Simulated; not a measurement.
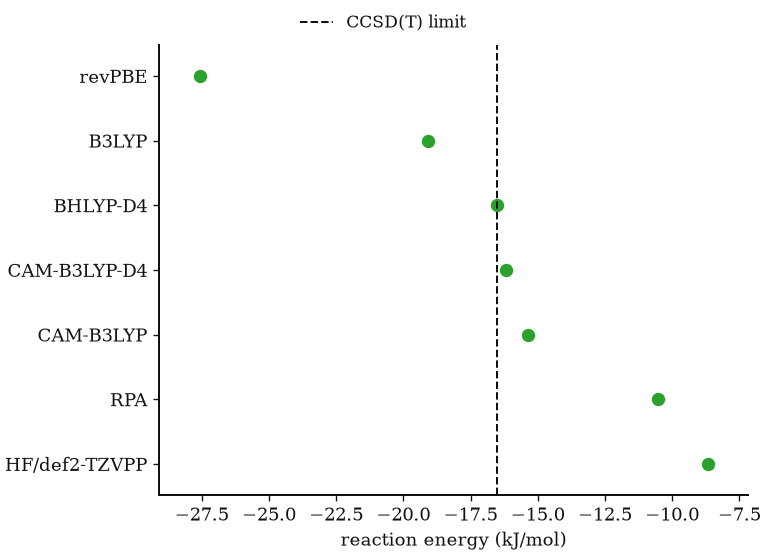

Electronic reaction energy of CH₈GeOSi (O[SiH2][CH2][GeH3]) + PH₃S (PS) → SiPH₅SO (O[SiH2]PS) + CH₆Ge ([CH3][GeH3]) (SMILES in brackets) at several levels (functionals in def2-TZVPP unless a basis is named), isolated molecules at PBE0-D4 triple-zeta geometries, minima by their frequencies, no zero-point or thermal terms. The line is frozen-core CCSD(T) at the basis limit (MP2 extrapolated from triple and quadruple zeta, plus CCSD(T) less MP2 in a smaller set). RPA holds a correlation term that converges slowly with the basis, so part of the distance to the limit is basis error. No dispersion term is added to revPBE, B3LYP and CAM-B3LYP.

Q: What range do the values span, the line included?

A: From −27.6 kJ/mol (revPBE) to −8.7 kJ/mol (HF/def2-TZVPP).

Q: Which level comes closest to the line (CCSD(T) limit), and which misses most?

A: Closest BHLYP-D4 (−16.5 kJ/mol), against −16.5 kJ/mol; farthest revPBE (−27.6 kJ/mol).

Known limits of this run: no scalar relativity up to krypton; outer-core shells are correlated without core-valence functions, which makes the correlated values less sure; one conformer of each flexible molecule.
